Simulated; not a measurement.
# Run report: SnH$_{2}$F$_{2}$, geometry relaxation

SnH$_{2}$F$_{2}$, SMILES [F][SnH2][F], computed with B3LYP/def2-TZVP, RKS, dispersion D4, core potentials def2-TZVP.

The geometry comes from this level: PBE0-D4/def2-TZVP. Figures and captions count atoms from 1; the log counts them from 0 in places.

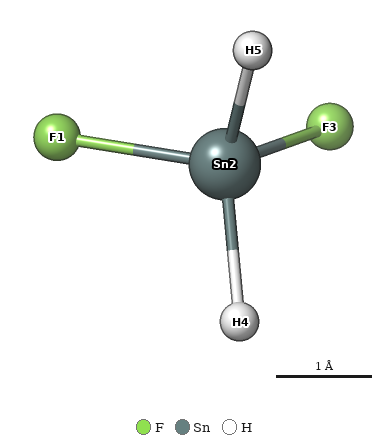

*The structure as given in the input (ball-and-stick view, seen at a tilt; atoms are numbered from 1 in the order of the input). Sticks mark near contacts.*

Bond lengths as drawn: F–Sn 1.91 Å and H–Sn 1.69 Å.

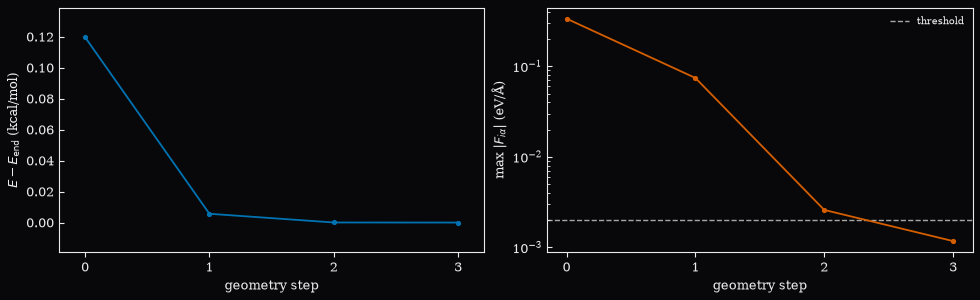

*Progress of the relaxation, step by step (the first geometry is step 0 here and step 1 in the log).*

The largest moves after the best rigid fit, 0.012 Å, are those of F1 and F3. By element the largest moves are F 0.012 Å, H 0.007 Å, Sn 0.004 Å. Distances before and after: F1–Sn2 1.909 → 1.923 Å, Sn2–H4 1.692 → 1.697 Å. After 3 geometry steps the energy has fallen by 0.12 kcal/mol. The largest force component goes from 0.34 to 0.0012 eV/Å. (Atoms are counted from 1 in the order of the input.)

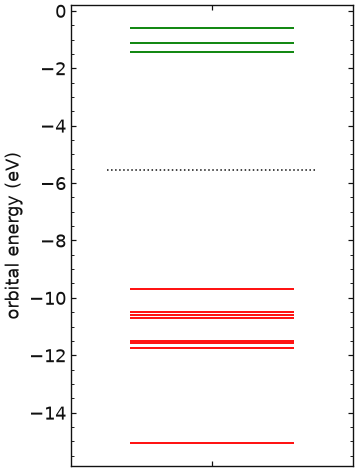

*Orbital energies near the frontier; the dotted line parts filled from empty levels, and levels within 0.02 eV of each other stand side by side.*

Highest filled −9.68 eV, lowest empty −1.44 eV, 8.24 eV apart.

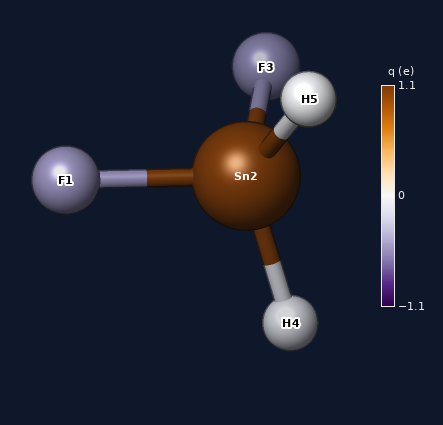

*Mulliken charges, as the colour of each atom (ball-and-stick view, seen at a tilt; atoms are numbered from 1 in the order of the input).*

By element: F −0.49, Sn +1.06 and H −0.05 e.

The input and output of the run follow.

The input
```yaml
crystal:
  periodic: [false, false, false]
  atoms:
    - symbol: F
      position_ang: [-0.343500, -0.356300, 1.741400]
    - symbol: Sn
      position_ang: [0.128900, -0.073200, -0.086200]
    - symbol: F
      position_ang: [-1.231200, 1.110700, -0.712400]
    - symbol: H
      position_ang: [-0.087400, -1.547100, -0.889100]
    - symbol: H
      position_ang: [1.583200, 0.792100, -0.095000]
basis:
  gaussian:
    orbitals: def2-TZVP
hamiltonian:
  xc: {name: B3LYP}
  dispersion: d4
relax:
  f_tol: 0.002
output:
  orbitals: {seedname: orbitals}
```

Command:
```bash
dft run molecule.yaml --threads 1 --pin off --max-ram 3480MiB --events-out events.jsonl --progress --plain --runs-dir runs
```

What the program printed
```
The last accepted step is kept in runs//last_step.txt (removed where the run ends without a failure and the disk answers)
Functional definition: B3LYP
  name "B3LYP"
  parameter a0 = 0.2
  parameter ax = 0.72
  parameter ac = 0.81
  exchange = (1 - a0 - ax)*slater_x + ax*b88_x + a0*exact_x
  correlation = (1 - ac)*vwn_rpa_c + ac*lyp_c
832 factors; their error is unknown
mean field evaluation 1: about -11298.9660 eV, gradient 5.7e1 eV
mean field evaluation 2: about -11281.0325 eV, gradient 1.2e2 eV
mean field evaluation 4: about -11303.6335 eV, gradient 2.0e0 eV
mean field evaluation 8: about -11303.7166 eV, gradient 2.8e-2 eV
mean field -11303.71661690 eV, -415.4039237369 hartree, gradient 1.2e-5 eV, S^2 0.000000; 0 other end points of the search recorded, 0 dependent functions left out
the calculation of the forces begins
reference -11303.71684990 eV, -415.4039322994 hartree; 21, 21 occupied and 103, 103 virtual orbitals, 832 factors
relax step   1: F+E_penalty+E_count = -11303.82603852 eV  Δ(F+E_penalty+E_count) = +0.000e0 eV  max|allowed force component| = 3.355e-1 eV/Å  Δτ_max = 0.0000 Å  (26 SCF iters, accepted)
these checks for a lower state are left out or cut short: starts, cluster_reference, orbital_swaps, neighbouring_geometries, increment
832 factors; their error is unknown
mean field evaluation 16: about -11303.6439 eV, gradient 1.3e0 eV
mean field -11303.72185538 eV, -415.4041162474 hartree, gradient 9.7e-6 eV, S^2 0.000000; 0 other end points of the search recorded, 0 dependent functions left out
the calculation of the forces begins
reference -11303.72208890 eV, -415.4041248290 hartree; 21, 21 occupied and 103, 103 virtual orbitals, 832 factors
relax step   2: F+E_penalty+E_count = -11303.83098464 eV  Δ(F+E_penalty+E_count) = -4.946e-3 eV  max|allowed force component| = 7.425e-2 eV/Å  Δτ_max = 0.0105 Å  (29 SCF iters, accepted)
these checks for a lower state are left out or cut short: starts, cluster_reference, orbital_swaps, neighbouring_geometries, increment
832 factors; their error is unknown
mean field -11303.72213531 eV, -415.4041265344 hartree, gradient 9.7e-6 eV, S^2 0.000000; 0 other end points of the search recorded, 0 dependent functions left out
the calculation of the forces begins
reference -11303.72236888 eV, -415.4041351181 hartree; 21, 21 occupied and 103, 103 virtual orbitals, 832 factors
relax step   3: F+E_penalty+E_count = -11303.83122931 eV  Δ(F+E_penalty+E_count) = -2.447e-4 eV  max|allowed force component| = 2.592e-3 eV/Å  Δτ_max = 0.0031 Å  (30 SCF iters, accepted)
these checks for a lower state are left out or cut short: starts, cluster_reference, orbital_swaps, neighbouring_geometries, increment
832 factors; their error is unknown
mean field evaluation 32: about -11303.7221 eV, gradient 6.9e-6 eV
mean field -11303.72214040 eV, -415.4041267215 hartree, gradient 1.3e-5 eV, S^2 0.000000; 0 other end points of the search recorded, 0 dependent functions left out
the calculation of the forces begins
reference -11303.72237398 eV, -415.4041353055 hartree; 21, 21 occupied and 103, 103 virtual orbitals, 832 factors
relax step   4: F+E_penalty+E_count = -11303.83123131 eV  Δ(F+E_penalty+E_count) = -1.995e-6 eV  max|allowed force component| = 1.174e-3 eV/Å  Δτ_max = 0.0013 Å  (22 SCF iters, accepted)
832 factors; their error is unknown
mean field -11303.72214040 eV, -415.4041267215 hartree, gradient 1.3e-5 eV, S^2 0.000000; 1 other end points of the search recorded, 0 dependent functions left out
the calculation of the forces begins
reference -11303.72237398 eV, -415.4041353055 hartree; 21, 21 occupied and 103, 103 virtual orbitals, 832 factors
Total energy: -11303.83146489 eV, -415.4081443226 hartree
Atom 0 at    -0.342544    -0.360869     1.752910 Å, force     0.000221    -0.000241     0.000224 eV/Å
Atom 1 at     0.132200    -0.074834    -0.088379 Å, force    -0.001174     0.000589     0.000771 eV/Å
Atom 2 at    -1.237309     1.117819    -0.720489 Å, force    -0.000009     0.000128    -0.000377 eV/Å
Atom 3 at    -0.090151    -1.552723    -0.891483 Å, force     0.000916     0.000378    -0.000098 eV/Å
Atom 4 at     1.587804     0.796806    -0.093858 Å, force     0.000046    -0.000854    -0.000520 eV/Å
Dipole moment:     0.566649    -0.278562    -0.371521 e Å
```

Trajectory as extended XYZ (Å, eV, eV/Å), 4 frames, from step=1 to step=4
```
5
Properties=species:S:1:pos:R:3:forces:R:3 step=1 energy=-11303.82604
F    -0.3435   -0.3563    1.7414   -0.0875  -0.0514   0.3355
Sn    0.1289   -0.0732   -0.0862    0.2861  -0.1404  -0.1885
F    -1.2312    1.1107   -0.7124   -0.2493   0.2167  -0.1138
H    -0.0874   -1.5471   -0.8891   -0.0110  -0.0633  -0.0339
H     1.5832    0.7921   -0.0950    0.0616   0.0384   0.0007
5
Properties=species:S:1:pos:R:3:forces:R:3 step=2 energy=-11303.83099
F    -0.3452   -0.3585    1.7515   -0.0087  -0.0094   0.0459
Sn    0.1308   -0.0742   -0.0875    0.0743  -0.0364  -0.0489
F    -1.2381    1.1172   -0.7168   -0.0321   0.0293  -0.0190
H    -0.0882   -1.5546   -0.8933    0.0031   0.0360   0.0204
H     1.5907    0.7963   -0.0952   -0.0366  -0.0196   0.0016
5
Properties=species:S:1:pos:R:3:forces:R:3 step=3 energy=-11303.83123
F    -0.3433   -0.3604    1.7530    0.0006  -0.0008   0.0013
Sn    0.1318   -0.0747   -0.0881    0.0026  -0.0013  -0.0017
F    -1.2378    1.1179   -0.7198   -0.0004   0.0008  -0.0014
H    -0.0890   -1.5526   -0.8918   -0.0013   0.0008   0.0010
H     1.5882    0.7959   -0.0946   -0.0015   0.0005   0.0009
5
Properties=species:S:1:pos:R:3:forces:R:3 step=4 energy=-11303.83123
F    -0.3425   -0.3609    1.7529    0.0002  -0.0002   0.0002
Sn    0.1322   -0.0748   -0.0884   -0.0012   0.0006   0.0008
F    -1.2373    1.1178   -0.7205    0.0000   0.0001  -0.0004
H    -0.0902   -1.5527   -0.8915    0.0009   0.0004  -0.0001
H     1.5878    0.7968   -0.0939    0.0000  -0.0009  -0.0005
```

Summary

- outcome: converged
- total energy: −415.408144 hartree
- SCF energy: −415.404135 hartree
- dispersion energy: −0.004009 hartree
- basis functions: 124
- largest force: 0.002 eV/Å
- SCF solution under orbital rotations: stable
- HOMO: −9.68 eV
- LUMO: −1.44 eV
- dipole moment: 3.52 D
- hardware: 1 thread of AMD EPYC (Zen 5), 176 GiB of memory available, shared host
- wall time: 7.5 s
- peak memory: 0.22 GiB
